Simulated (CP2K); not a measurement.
# Core excitations of methylamine at the C K edge

Methylamine (CH₅N) as a free molecule: its C 1s excitations, computed by linear-response time-dependent DFT in CP2K (PBE with 45 % exact exchange, aug-cc-pVTZ basis) at a relaxed geometry; the core level is corrected by the GW2X method. Each line is drawn as a Gaussian of 0.4 eV full width. The dashed line marks the ionisation threshold.

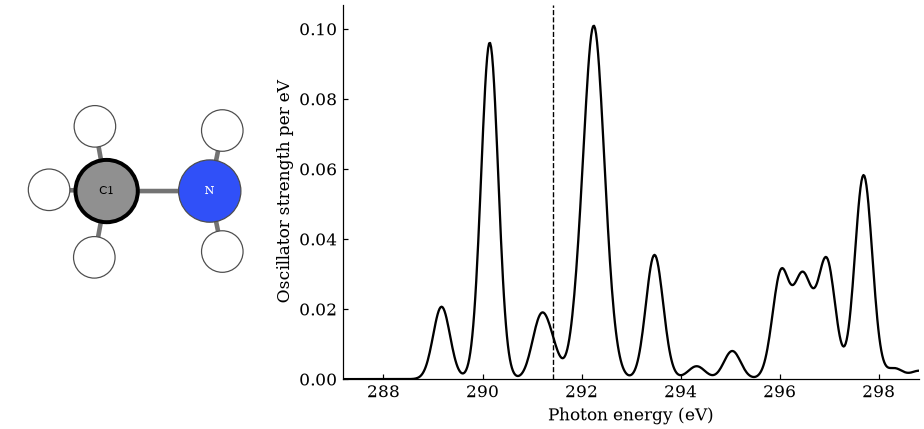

The first maximum, a weak one, lies at 289.2 eV, 2.3 eV below the threshold at 291.4 eV. C 1s lines computed in this way lie anywhere from about right to 2.5 eV too high, depending on the molecule; vibrations are left out. Past the threshold the finite basis replaces the continuum by separate lines, which shouldn't be read one by one.

The run (CP2K, core-level spectrum, PBEh(45%), all-electron, CH5N, 7 atoms, basis aug-cc-pVTZ) took 20 s on 2 threads of Arm Neoverse V2, shared host.
